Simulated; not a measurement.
**Converging the field response of a BaCeO3 (001), CeO2 faces film**

Which settings does the induced dipole of a BaCeO3 (001), CeO2 faces film need, and which can be cut?

Calculated with an electronic-structure code; plane-wave DFT, PBE, built-in PAW, in the first sound run; inputs show where later runs differ.

## 1. Set-up

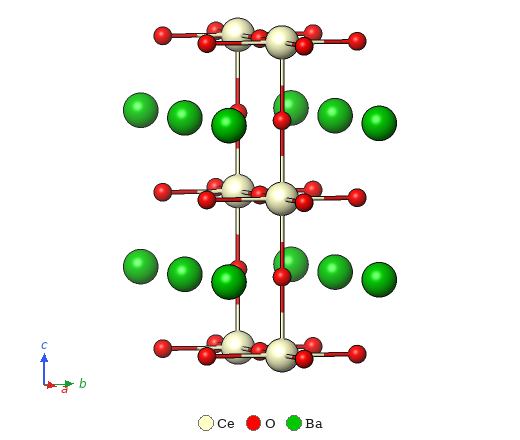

Start, viewed from the side, with the c axis up; cerium light yellow, oxygen red, barium green. 2×1×1 cells are drawn. Some periodic images of atoms are drawn too.

The cell holds 13 atoms: 3 Ce, 8 O and 2 Ba. Cell: a = 4.440 Å, b = 4.440 Å, c = 26.880 Å, α = 90.0°, β = 90.0°, γ = 90.0°. It derives from BaCeO3 (perovskite BaCeO3). Vacuum lies along c.

## 2. Run, setting first choice

The first choice: the default cutoff of 420 eV, a 6×6×1 mesh, 18 Å of vacuum, 0.1 V/Å and a tight threshold. Each later run changes one input against this one; other functionals and files bring their own cutoffs.

File input.yaml:

```yaml
crystal:
  lattice:
    - [4.44, 0.0, 0.0]
    - [0.0, 4.44, 0.0]
    - [0.0, 0.0, 26.88]
  atoms:
    - { symbol: Ce, position: [0.5, 0.5, 0.3348214286] }
    - { symbol: O, position: [0.0, 0.5, 0.3348214286] }
    - { symbol: O, position: [0.5, 0.0, 0.3348214286] }
    - { symbol: Ba, position: [0.0, 0.0, 0.4174107143] }
    - { symbol: O, position: [0.5, 0.5, 0.4174107143] }
    - { symbol: Ce, position: [0.5, 0.5, 0.5] }
    - { symbol: O, position: [0.0, 0.5, 0.5] }
    - { symbol: O, position: [0.5, 0.0, 0.5] }
    - { symbol: Ba, position: [0.0, 0.0, 0.5825892857] }
    - { symbol: O, position: [0.5, 0.5, 0.5825892857] }
    - { symbol: Ce, position: [0.5, 0.5, 0.6651785714] }
    - { symbol: O, position: [0.0, 0.5, 0.6651785714] }
    - { symbol: O, position: [0.5, 0.0, 0.6651785714] }
kpoints:
  mp_grid: { grid: [6, 6, 1] }
hamiltonian:
  xc: pbe
scf:
  occupations: { method: fixed }
  convergence: { dr2_threshold: 1.0e-10 }
efield:
  axis: 3
  dipole_correction: true
  ramp_position: 0.97
  ramp_width: 0.06
  amplitude: 0.1
output:
  write_potential: true
  write_density: true
  volumetric_format: npy
```

On the command line:

```bash
> dft run input.yaml --threads 4 --pin off --max-ram 6144MiB --backend cpu --events-out ev --progress --plain --runs-dir out
```

Numbers of over 12 decimals in the logs are rounded to 6 here.

The log of the run:

```text
Engine: dft, x86_64-unknown-linux-gnu
Pseudopotentials: kind: paw
Pseudopotential: Ce, paw, valence charge 12, recommended cutoff 420 eV (normal), Ce.paw
Pseudopotential: O, paw, valence charge 6, recommended cutoff 420 eV (normal), O.paw
Pseudopotential: Ba, paw, valence charge 10, recommended cutoff 420 eV (normal), Ba.paw
Functional definition: PBE
  parameter kappa = 0.804
  parameter beta = 0.066725
  exchange = pbe_x(kappa = kappa, mu = beta*pi^2/3)
  correlation = pbe_c(beta = beta)
Crystal: 13 atoms, lattice volume = 529.902 Å³
Basis set: ecut = 420 eV, 10433 PW (Γ)
Bands: 65, of which v1, the nominal top of the filled ones, is band 52 counted from 1 (51 counted from 0)
Symmetry: 8 space group operations
k-points: 10 of 36
Non-local potential: Ce, projectors of the file, l = 0: 3, l = 1: 2, l = 2: 2, l = 3: 3
Non-local potential: O, projectors of the file, l = 0: 2, l = 1: 2, l = 2: 1
Non-local potential: Ba, projectors of the file, l = 0: 3, l = 1: 2, l = 2: 2, l = 3: 2
PAW form: soft (Blöchl's): semilocal exchange-correlation on the pseudo side does not see the compensation charge
PAW one-centre angular grid: Ce, 590 points (default); XC on 64 Gauss nodes
PAW one-centre angular grid: O, 110 points (default); XC on 64 Gauss nodes
PAW one-centre angular grid: Ba, 194 points (default); XC on 64 Gauss nodes
Initial density: superposition of atomic densities (neutral atoms: chi_scale 0, normalization atom, screened)
Initial wavefunctions: pseudopotential atomic-orbital guess
Functional: x = pbe(κ = 0.804, μ = 0.219515), c = pbe(β = 0.066725)
SCF iter   1: F=—  HF=-36207.288968 eV  |F-HF|=—  |Δ(HF+E_count)|=         —  Δρ=1.19e-1  dr2=8.98e1  ethr=3.10e-3  p=0.134 e·Å  D=4.59e-2 V/Å  ΔV_dip=-1.23 eV  dr2_dipole=2.77e-3  V_vac-E_F(+/−)=12.76/11.54 eV  ⟨swp⟩=4.8  Hψ=2398  notcnv=0  defer=86
efield: sawtooth ramp at fractional position 0.9700 (set: `efield.ramp_position`, or a place that a band, a saddle search or an elastic batch's reference lends), width 0.0600; the density the first Hamiltonian is built on has a dipole p = 0.134 e·Å; the dipole correction subtracts the counter field D = 4.59e-2 V/Å, which shifts the + side's vacuum level by -1.23 eV against the − side's; the planar-averaged density in the ramp window peaks in size at 7.8e-7 e/Å³
preconditioner: auto → Resta (q_TF=auto, 2.080 Å⁻¹)  ε∞=2.4  [insulator: Δε(μ)=5.661 eV  Ē_g=13.704 eV  n_scr=88 (ndim 8)  ℏωp=16.0 eV  f_vac=0.505  ε∞_Penn≈2.4  vacuum switching on, ρ_ref=1.4e-2 e/Å³]
SCF iter   2: F=—  HF=-36230.181146 eV  |F-HF|=—  |Δ(HF+E_count)|=    2.29e1  Δρ=5.96e-1  dr2=2.35e3  ethr=3.10e-3  p=0.102 e·Å  D=3.47e-2 V/Å  ΔV_dip=-0.93 eV  dr2_dipole=7.85e0  V_vac-E_F(+/−)=8.38/6.86 eV  ⟨swp⟩=5.7  Hψ=2018  notcnv=0  defer=89  κ⁻¹=1.0e0(r=1)
SCF iter   3: F=—  HF=-36193.227130 eV  |F-HF|=—  |Δ(HF+E_count)|=    3.70e1  Δρ=6.60e-2  dr2=4.12e1  ethr=3.10e-3  p=0.306 e·Å  D=1.05e-1 V/Å  ΔV_dip=-2.81 eV  dr2_dipole=2.48e0  V_vac-E_F(+/−)=5.57/5.92 eV  ⟨swp⟩=4.0  Hψ=1916  notcnv=0  defer=71  κ⁻¹=7.6e-3(r=2)
SCF iter   4: F=—  HF=-36192.198875 eV  |F-HF|=—  |Δ(HF+E_count)|=    1.03e0  Δρ=6.34e-2  dr2=2.49e1  ethr=3.10e-3  p=-0.097 e·Å  D=-3.33e-2 V/Å  ΔV_dip=0.89 eV  dr2_dipole=1.10e-1  V_vac-E_F(+/−)=6.68/3.33 eV  ⟨swp⟩=8.0  Hψ=2466  notcnv=0  defer=106  κ⁻¹=1.6e-3(r=3)
SCF iter   5: F=—  HF=-36189.792241 eV  |F-HF|=—  |Δ(HF+E_count)|=    2.41e0  Δρ=5.27e-2  dr2=1.74e1  ethr=3.10e-3  p=0.057 e·Å  D=1.93e-2 V/Å  ΔV_dip=-0.52 eV  dr2_dipole=5.32e-3  V_vac-E_F(+/−)=6.04/4.10 eV  ⟨swp⟩=5.3  Hψ=1559  notcnv=0  defer=92  κ⁻¹=6.3e-5(r=4)
SCF iter   6: F=—  HF=-36187.318047 eV  |F-HF|=—  |Δ(HF+E_count)|=    2.47e0  Δρ=3.50e-2  dr2=8.47e0  ethr=3.10e-3  p=0.230 e·Å  D=7.86e-2 V/Å  ΔV_dip=-2.11 eV  dr2_dipole=6.61e-2  V_vac-E_F(+/−)=4.21/3.87 eV  ⟨swp⟩=5.0  Hψ=1526  notcnv=0  defer=77  κ⁻¹=4.7e-5(r=5)
SCF iter   7: F=—  HF=-36186.439640 eV  |F-HF|=—  |Δ(HF+E_count)|=   8.78e-1  Δρ=2.64e-2  dr2=5.19e0  ethr=3.10e-3  p=0.268 e·Å  D=9.15e-2 V/Å  ΔV_dip=-2.46 eV  dr2_dipole=1.20e-1  V_vac-E_F(+/−)=3.60/3.61 eV  ⟨swp⟩=2.1  Hψ=728  notcnv=0  defer=86  κ⁻¹=9.3e-6(r=6)
SCF iter   8: F=—  HF=-36185.921788 eV  |F-HF|=—  |Δ(HF+E_count)|=   5.18e-1  Δρ=2.07e-2  dr2=3.18e0  ethr=3.10e-3  p=0.231 e·Å  D=7.90e-2 V/Å  ΔV_dip=-2.12 eV  dr2_dipole=7.38e-2  V_vac-E_F(+/−)=4.01/3.67 eV  ⟨swp⟩=2.2  Hψ=933  notcnv=0  defer=89  κ⁻¹=2.6e-6(r=7)
SCF iter   9: F=—  HF=-36185.668887 eV  |F-HF|=—  |Δ(HF+E_count)|=   2.53e-1  Δρ=1.67e-2  dr2=2.08e0  ethr=3.06e-3  p=0.198 e·Å  D=6.76e-2 V/Å  ΔV_dip=-1.82 eV  dr2_dipole=4.33e-2  V_vac-E_F(+/−)=4.35/3.71 eV  ⟨swp⟩=2.0  Hψ=616  notcnv=0  defer=93  κ⁻¹=9.9e-7(r=8)
SCF iter  10: F=—  HF=-36185.429471 eV  |F-HF|=—  |Δ(HF+E_count)|=   2.39e-1  Δρ=1.10e-2  dr2=9.00e-1  ethr=2.00e-3  p=0.167 e·Å  D=5.71e-2 V/Å  ΔV_dip=-1.54 eV  dr2_dipole=2.03e-2  V_vac-E_F(+/−)=4.72/3.80 eV  ⟨swp⟩=2.7  Hψ=856  notcnv=0  defer=98  κ⁻¹=2.5e-7(r=8)
[...]
SCF iter  14: F=—  HF=-36185.261912 eV  |F-HF|=—  |Δ(HF+E_count)|=   2.17e-4  Δρ=3.99e-4  dr2=9.93e-4  ethr=2.50e-6  p=0.102 e·Å  D=3.48e-2 V/Å  ΔV_dip=-0.94 eV  dr2_dipole=5.85e-9  V_vac-E_F(+/−)=5.18/3.66 eV  ⟨swp⟩=4.4  Hψ=1225  notcnv=0  defer=106  κ⁻¹=8.7e-5(r=8)
SCF iter  15: F=—  HF=-36185.261877 eV  |F-HF|=—  |Δ(HF+E_count)|=   3.50e-5  Δρ=3.22e-4  dr2=6.76e-4  ethr=9.54e-7  p=0.102 e·Å  D=3.49e-2 V/Å  ΔV_dip=-0.94 eV  dr2_dipole=1.01e-6  V_vac-E_F(+/−)=5.19/3.67 eV  ⟨swp⟩=3.0  Hψ=1308  notcnv=0  defer=105  κ⁻¹=6.5e-5(r=8)
SCF iter  16: F=—  HF=-36185.261793 eV  |F-HF|=—  |Δ(HF+E_count)|=   8.45e-5  Δρ=6.86e-5  dr2=2.84e-5  ethr=6.50e-7  p=0.102 e·Å  D=3.47e-2 V/Å  ΔV_dip=-0.93 eV  dr2_dipole=6.91e-8  V_vac-E_F(+/−)=5.18/3.66 eV  ⟨swp⟩=2.8  Hψ=814  notcnv=0  defer=104  κ⁻¹=1.3e-5(r=8)
SCF iter  17: F=—  HF=-36185.261799 eV  |F-HF|=—  |Δ(HF+E_count)|=   5.89e-6  Δρ=1.49e-5  dr2=1.05e-6  ethr=2.73e-8  p=0.102 e·Å  D=3.48e-2 V/Å  ΔV_dip=-0.93 eV  dr2_dipole=1.61e-9  V_vac-E_F(+/−)=5.18/3.66 eV  ⟨swp⟩=2.1  Hψ=951  notcnv=0  defer=91  κ⁻¹=1.9e-6(r=8)
SCF iter  18: F=—  HF=-36185.261655 eV  |F-HF|=—  |Δ(HF+E_count)|=   1.43e-4  Δρ=6.56e-6  dr2=1.21e-7  ethr=1.01e-9  p=0.102 e·Å  D=3.48e-2 V/Å  ΔV_dip=-0.93 eV  dr2_dipole=2.71e-10  V_vac-E_F(+/−)=5.18/3.66 eV  ⟨swp⟩=2.1  Hψ=1073  notcnv=0  defer=89  κ⁻¹=4.0e-7(r=8)
SCF iter  19: F=—  HF=-36185.261655 eV  |F-HF|=—  |Δ(HF+E_count)|=   6.25e-8  Δρ=2.92e-6  dr2=3.58e-8  ethr=1.16e-10  p=0.102 e·Å  D=3.48e-2 V/Å  ΔV_dip=-0.93 eV  dr2_dipole=3.86e-12  V_vac-E_F(+/−)=5.18/3.66 eV  ⟨swp⟩=2.0  Hψ=1090  notcnv=0  defer=89  κ⁻¹=1.9e-7(r=8)
SCF iter  20: F=—  HF=-36185.261655 eV  |F-HF|=—  |Δ(HF+E_count)|=   1.01e-8  Δρ=8.31e-7  dr2=3.53e-9  ethr=3.44e-11  p=0.102 e·Å  D=3.48e-2 V/Å  ΔV_dip=-0.93 eV  dr2_dipole=2.79e-12  V_vac-E_F(+/−)=5.18/3.66 eV  ⟨swp⟩=2.0  Hψ=850  notcnv=0  defer=89  κ⁻¹=3.8e-7(r=8)
SCF iter  21: F=—  HF=-36185.261655 eV  |F-HF|=—  |Δ(HF+E_count)|=   1.72e-9  Δρ=4.45e-7  dr2=8.28e-10  ethr=3.39e-12  p=0.102 e·Å  D=3.48e-2 V/Å  ΔV_dip=-0.93 eV  dr2_dipole=2.28e-12  V_vac-E_F(+/−)=5.18/3.66 eV  ⟨swp⟩=2.0  Hψ=998  notcnv=0  defer=89  κ⁻¹=2.3e-7(r=8)
SCF iter  22: F=—  HF=-36185.261655 eV  |F-HF|=—  |Δ(HF+E_count)|=  3.57e-10  Δρ=1.83e-7  dr2=1.21e-10  ethr=1.00e-12  p=0.102 e·Å  D=3.48e-2 V/Å  ΔV_dip=-0.93 eV  dr2_dipole=1.97e-13  V_vac-E_F(+/−)=5.18/3.66 eV  ⟨swp⟩=2.0  Hψ=863  notcnv=0  defer=89  κ⁻¹=4.3e-8(r=8)
SCF iter  23: F=-36185.261655 eV  HF=-36185.261655 eV  |F-HF|=1.16e-10  |Δ(HF+E_count)|=  1.02e-10  Δρ=7.80e-8  dr2=3.02e-11  ethr=1.00e-12  p=0.102 e·Å  D=3.48e-2 V/Å  ΔV_dip=-0.93 eV  dr2_dipole=1.46e-13  V_vac-E_F(+/−)=5.18/3.66 eV  ⟨swp⟩=14.3  Hψ=3200  notcnv=0
SCF 1 converged in 23 iterations: F = -36185.261655 eV  dr2 = 3.02e-11
  greatest PAW one-centre occupation: 0.989 electrons in one spin orbital (limit 2), on the Ce atom at site 5 (counted from 0), in its partial waves of l = 0
WARN: The output density's exchange-correlation potential varies sharply where the density is thin. Do not read a vacuum level from v_tot or v_xc, or from such a field of the output density. On a cell that repeats whose density bears no net charge and no dipole along the vacuum's axis use v_es (v_loc + v_h of the components); under efield.dipole_correction with no amplitude use v_es + v_field, which holds any externa [...]
SCF converged after 23 iterations
Stability not checked: this state was not tested for a lower state beside it, because the mixer in use, unlike msr1, does not test its closes by its own steps (another_mixer; see scf.mixing.algorithm and scf.lower_state_search)
Free energy (F): -36185.261655 eV
Harris-Foulkes:  -36185.261655 eV  (|F-HF|=1.16e-10)
Internal energy: -36185.261655 eV  (E = F + TS)
E sigma→0 (E₀):  -36185.261655 eV
Fermi energy:    1.205838 eV
Dipole field:    D = 0.034757 V/Å  (p = 0.101784 e·Å, saw-weighted, corrected)
Work function:   not extracted (applied field tilts the vacuum); planar V_es + V_field profile in the machine report
Levels:          The Fermi level and band energies are counted from a zero that moves with the ramp; work functions are not
--- Per-component energies (eV) ---
  E_band       = -923.143818
  E_kinetic    = 2888.047506
  E_local      = -78803.068235  (includes V_loc(G=0)·N_el)
  E_nonlocal   = 315.701971
  E_hartree    = 38350.532423
  E_xc         = -1618.844451
  E_vxc        = -1795.929632  (∫ρ·V_xc dr)
  E_paw        = -28127.523561  (= ΣΔE_a)
  E_vpaw       = -228.972901  (= ΣTr[D̂ρ^β])
  E_aug_tail   = 0.019208  (compensation charges beyond the density's cutoff)
  E_efield     = -0.008410  (sawtooth field / dipole correction)
  E_vefield    = -0.006641  (∫n·V_field dr)
  E_ewald      = 30809.881894
  E_smearing   = -0.000000  (= −TS)
  E_closure    = -0.000000  (closes the sum)
  Σ components = -36185.261655   (vs F -36185.261655, Δ=0.00e0)
--- Band table (eV; the first three rows and the last of 10) ---
  k-point 0: bands = [... 48 lower, 0.9249, 0.9249, 1.0589, 1.0589, 2.9335, 3.0899, 3.1867, 3.2150, ... 9 higher]
  k-point 1: bands = [... 48 lower, 0.5880, 0.8219, 0.8834, 1.0114, 2.9329, 3.0897, 3.1217, 3.1482, ... 9 higher]
  k-point 2: bands = [... 48 lower, 0.3683, 0.7700, 0.8251, 0.9413, 2.9301, 3.0218, 3.0527, 3.0872, ... 9 higher]
  k-point 9: bands = [... 48 lower, 0.4867, 0.5799, 1.0389, 1.2058, 2.9139, 2.9826, 2.9999, 2.9999, ... 9 higher]
```

The job ended after 14 s (4 threads of Intel Xeon Platinum 8488C (Sapphire Rapids), shared host; peak memory 1.3 GiB; 52 s of CPU time).

In the SCF lines HF is the Harris–Foulkes energy and dr2 the Hartree energy of the density residual, in eV; the loop may stop once dr2 is under the threshold and the program's other checks hold. Hψ counts applications of the Hamiltonian.

This step gave:

```
gap on the k-mesh                       : 1.708 eV
dipole along the normal                 : 0.1018 e·Å
equivalent conductor thickness p/(ε₀AE) : 9.343 Å
```

Running mean over 4.44 Å of the planar mean, with the applied field; the ramp of the sawtooth is left out. Table of electron's electrostatic potential energy less the highest filled level by z:

| z (Å) | electron's electrostatic potential energy less the highest filled level (eV) |
| --- | --- |
| 4 | 3.98 |
| 6 | 3.89 |
| 8 | -0.175 |
| 10 | -3.87 |
| 12 | -4.28 |
| 14 | -4.26 |
| 16 | -4.10 |
| 18 | -1.52 |
| 20 | 2.21 |
| 22 | 4.84 |

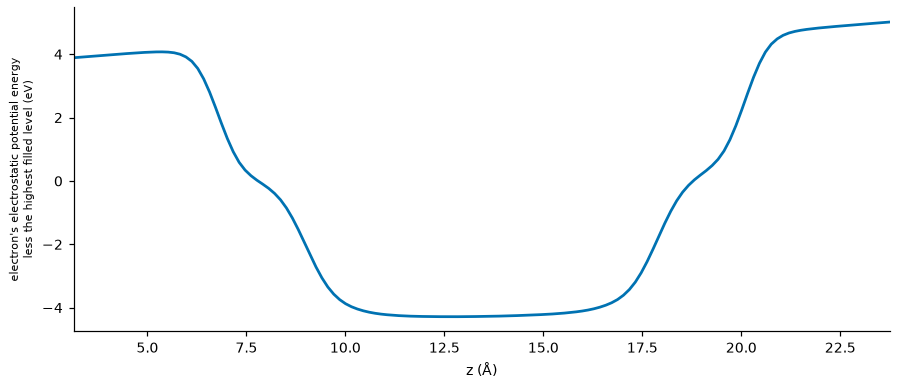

Electron's electrostatic potential energy less the highest filled level against z.

The dipole corresponds to a conductor 9.343 Å thick.

## 3. Single point, box 26.9 Å

input.yaml, as its differences from that of step 2:

```diff
@@ -32,2 +32,4 @@
   amplitude: 0.1
+basis:
+  ecutwfc: "250 eV"
 output:
```

The log of the run:

```text
Warning: basis.ecutwfc = 250 eV is below the records' recommended 420 eV, and the density's cutoff is lower with it unless basis.ecutrho_ratio is high enough to keep the records' density cutoff: compare with a run at a higher cutoff
[...]
Crystal: 13 atoms, lattice volume = 529.902 Å³
Basis set: ecut = 250 eV, 4729 PW (Γ)
[...]
k-point 0: bands = [... 48 lower, 0.8836, 0.8836, 1.0186, 1.0186, 2.8771, 3.0297, 3.1346, 3.1583, ... 9 higher]
  k-point 1: bands = [... 48 lower, 0.5311, 0.7617, 0.8343, 0.9606, 2.8669, 3.0212, 3.0626, 3.0856, ... 9 higher]
  k-point 2: bands = [... 48 lower, 0.3761, 0.7205, 0.7693, 0.8872, 2.8653, 2.9569, 2.9783, 3.0204, ... 9 higher]
  k-point 9: bands = [... 48 lower, 0.4814, 0.5920, 1.0518, 1.2211, 2.8528, 2.9065, 2.9377, 2.9377, ... 9 higher]
[key lines of the parts left out:]
SCF converged after 24 iterations
Free energy (F): -36169.487995 eV
Fermi energy:    1.221094 eV
Dipole field:    D = 0.034856 V/Å  (p = 0.102074 e·Å, saw-weighted, corrected)
```

Run time: 7.1 s. Hardware: 4 threads; peak memory 0.81 GiB.

The dipole corresponds to a conductor 9.369 Å thick, +0.29 % from the first choice, at 0.48 times its CPU time.

## 4. Single point, box 26.9 Å (run 2)

input.yaml, as its differences from that of step 3:

```diff
@@ -33,3 +33,3 @@
 basis:
-  ecutwfc: "250 eV"
+  ecutwfc: "330 eV"
 output:
```

The log of the run:

```text
[...]
Crystal: 13 atoms, lattice volume = 529.902 Å³
Basis set: ecut = 330 eV, 7271 PW (Γ)
Bands: 65, of which v1, the nominal top of the filled ones, is band 52 counted from 1 (51 counted from 0)
Symmetry: 8 space group operations
k-points: 10 of 36
[...]
k-point 0: bands = [... 48 lower, 0.9249, 0.9249, 1.0579, 1.0579, 2.9333, 3.0898, 3.1877, 3.2151, ... 9 higher]
  k-point 1: bands = [... 48 lower, 0.5893, 0.8208, 0.8836, 1.0115, 2.9327, 3.0896, 3.1222, 3.1486, ... 9 higher]
  k-point 2: bands = [... 48 lower, 0.3646, 0.7687, 0.8245, 0.9399, 2.9297, 3.0221, 3.0528, 3.0869, ... 9 higher]
  k-point 9: bands = [... 48 lower, 0.4827, 0.5770, 1.0365, 1.2035, 2.9137, 2.9836, 3.0001, 3.0001, ... 9 higher]
[key lines of the parts left out:]
SCF converged after 22 iterations
Free energy (F): -36183.848979 eV
Fermi energy:    1.203458 eV
Dipole field:    D = 0.034757 V/Å  (p = 0.101784 e·Å, saw-weighted, corrected)
```

Wall time 9.9 s (4 threads); peak memory 1 GiB.

The dipole corresponds to a conductor 9.343 Å thick, +0.00 % from the first choice, at 0.73 times its CPU time.

## 5. Single point, box 26.9 Å (run 3)

input.yaml, as its differences from that of step 4:

```diff
@@ -33,3 +33,3 @@
 basis:
-  ecutwfc: "330 eV"
+  ecutwfc: "600 eV"
 output:
```

The log of the run:

```text
[...]
Crystal: 13 atoms, lattice volume = 529.902 Å³
Basis set: ecut = 600 eV, 17683 PW (Γ)
Bands: 65, of which v1, the nominal top of the filled ones, is band 52 counted from 1 (51 counted from 0)
Symmetry: 8 space group operations
k-points: 10 of 36
[...]
k-point 0: bands = [... 48 lower, 0.9254, 0.9254, 1.0593, 1.0593, 2.9330, 3.0894, 3.1864, 3.2146, ... 9 higher]
  k-point 1: bands = [... 48 lower, 0.5883, 0.8222, 0.8839, 1.0118, 2.9324, 3.0892, 3.1213, 3.1478, ... 9 higher]
  k-point 2: bands = [... 48 lower, 0.3683, 0.7702, 0.8255, 0.9415, 2.9296, 3.0213, 3.0522, 3.0867, ... 9 higher]
  k-point 9: bands = [... 48 lower, 0.4868, 0.5800, 1.0387, 1.2056, 2.9135, 2.9821, 2.9994, 2.9994, ... 9 higher]
[key lines of the parts left out:]
SCF converged after 22 iterations
Free energy (F): -36185.311432 eV
Fermi energy:    1.205566 eV
Dipole field:    D = 0.034757 V/Å  (p = 0.101784 e·Å, saw-weighted, corrected)
```

It took 23 s on 4 threads; peak memory 1.9 GiB.

The dipole corresponds to a conductor 9.343 Å thick, +0.00 % from the first choice, at 1.7 times its CPU time.

## 6. Run, box 26.9 Å

input.yaml, as its differences from that of step 5:

```diff
@@ -20,3 +20,3 @@
 kpoints:
-  mp_grid: { grid: [6, 6, 1] }
+  mp_grid: { grid: [1, 1, 1] }
 hamiltonian:
@@ -32,4 +32,2 @@
   amplitude: 0.1
-basis:
-  ecutwfc: "600 eV"
 output:
```

The log of the run:

```text
[...]
Crystal: 13 atoms, lattice volume = 529.902 Å³
Basis set: ecut = 420 eV, 10433 PW (Γ)
Bands: 65, of which v1, the nominal top of the filled ones, is band 52 counted from 1 (51 counted from 0)
Symmetry: 8 space group operations
k-points: 1
[...]
Internal energy: -36170.658754 eV  (E = F + TS)
E sigma→0 (E₀):  -36170.658754 eV
Fermi energy:    1.638336 eV
Dipole field:    D = 0.036279 V/Å  (p = 0.106240 e·Å, saw-weighted, corrected)
Work function:   not extracted (applied field tilts the vacuum); planar V_es + V_field profile in the machine report
[...]
--- Band table (eV) ---
  k-point 0: bands = [... 48 lower, 1.4920, 1.4920, 1.6383, 1.6383, 4.0802, 4.2531, 4.3935, 4.4015, ... 9 higher]
[key lines of the parts left out:]
SCF converged after 22 iterations
Free energy (F): -36170.658754 eV
```

Run time: 1.8 s. Hardware: 4 threads; peak memory 0.61 GiB.

The dipole corresponds to a conductor 9.752 Å thick, +4.38 % from the first choice, at 0.11 times its CPU time.

[end of part 1 of 3]

[Logs are printed without paths, hosts, clocks, repeated set-up lines and the standing remarks that a program may print on its own settings, such as how far it seeks lower states.]

[Hosts, paths, dates, database ids (printed as entryN), source tags and the programs' standing remarks are cut or masked in the printed files.]

[Maps of the electrostatic potential energy from the program leave out the sawtooth potential of an applied field or a dipole correction, so their vacuum need not be flat; planar profiles and work functions include it.]
